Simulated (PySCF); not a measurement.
# MP2/6-31G run of BH3 (SMILES [H]B([H])[H])

Aim: the vertical ionisation energy of BH3 at MP2/6-31G, from 2 runs. 

Program for the calculation: PySCF 2.14.0.

12 further runs of the same task are left out: 1 that didn't finish, 11 set aside as unsound or not needed.

## (1) The system as given

BH3: 4 atoms, total charge 0, spin state singlet. SMILES: `[H]B([H])[H]`. The shape is that of a GFN2-xTB optimisation.

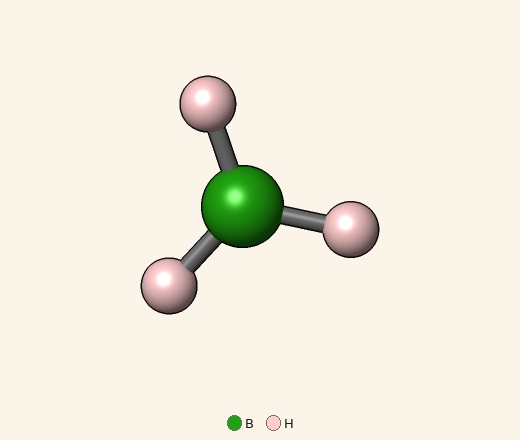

The structure, seen from a chosen angle (boron green, hydrogen pink).

## (2) The energy at MP2/6-31G

job.py

```python
# BH3
from pyscf import gto, mp

mol = gto.M(
    atom='B 0.000060 0.000030 -0.001400; H 1.163870 -0.030320 0.015280; H -0.555340 1.023410 -0.018650; H -0.608600 -0.993120 0.004770',
    verbose=3,
    basis='6-31g',
    charge=0,
    max_memory=1860,
    spin=0,
)

hf = mol.RHF()
hf.conv_tol = 1e-10
hf.kernel()
if not hf.converged:
    hf = hf.newton().run(hf.mo_coeff, hf.mo_occ)

pt = mp.MP2(hf, frozen=1).run()
energy = pt.e_tot
print(f'total energy: {energy:.8f} hartree')
```

The run is started by

```bash
$ OMP_NUM_THREADS=1 python job.py
```

The log of the run:

```text
converged SCF energy = -26.376094329036
E(RMP2) = -26.430308587615  E_corr = -0.0542142585790705
E(SCS-RMP2) = -26.4367041905095  E_corr = -0.0606098614735119
total energy: -26.43030859 hartree
```

Run time: 0.79 s. Hardware: 1 thread of Arm Neoverse V1, shared host; peak memory 0.12 GiB.

## (3) The doublet cation, same level

input.xyz

```xyz
4

B      0.000060     0.000030    -0.001400
H      1.163870    -0.030320     0.015280
H     -0.555340     1.023410    -0.018650
H     -0.608600    -0.993120     0.004770
```

input.py

```python
from pyscf import gto, mp

mol = gto.M(
    atom='input.xyz',
    spin=1,
    basis='6-31g',
    charge=1,
    verbose=3,
    max_memory=1860,
)

mf = mol.UHF()
mf.conv_tol = 1e-10
mf.kernel()
if not mf.converged:
    mf = mf.newton().run(mf.mo_coeff, mf.mo_occ)

pt = mp.MP2(mf, frozen=1).run()
energy = pt.e_tot
print('E(%s) = %.9f' % ('MP2', energy))
```

The run is started by

```bash
$ OMP_NUM_THREADS=1 python input.py
```

The log of the run:

```text
converged SCF energy = -25.9123368897587  <S^2> = 0.76109233  2S+1 = 2.0110617
E(UMP2) = -25.9543626944075  E_corr = -0.0420258046487334
E(SCS-UMP2) = -25.9599181176366  E_corr = -0.0475812278778954
E(MP2) = -25.954362694
```

It took 0.85 s on 1 thread of Arm Neoverse V1, shared host; peak memory 0.12 GiB.

## (4) Outcome

At MP2/6-31G, 1 core orbital frozen:

```
                                                                  quantity         value
                                                 singlet BH3: total energy  -26.43031 Eh
                         singlet BH3: dipole moment (Hartree–Fock density)        0.01 D
                          singlet BH3: HOMO energy (Hartree–Fock orbitals)     -13.61 eV
                          singlet BH3: LUMO energy (Hartree–Fock orbitals)       2.37 eV
                        singlet BH3: HOMO–LUMO gap (Hartree–Fock orbitals)      15.98 eV
                   singlet BH3: correlation energy (1 core orbital frozen)     -54.2 mEh
                                              doublet cation: total energy  -25.95436 Eh
doublet cation: HOMO energy (Hartree–Fock orbitals) (highest over α and β)     -22.26 eV
 doublet cation: LUMO energy (Hartree–Fock orbitals) (lowest over α and β)     -11.68 eV
                doublet cation: correlation energy (1 core orbital frozen)     -42.0 mEh
                         doublet cation: ⟨S²⟩ of the reference determinant         0.761
                        vertical ionisation energy (to the doublet cation)     12.951 eV
```

The vertical ionisation energy comes to 12.95 eV (1250 kJ/mol).
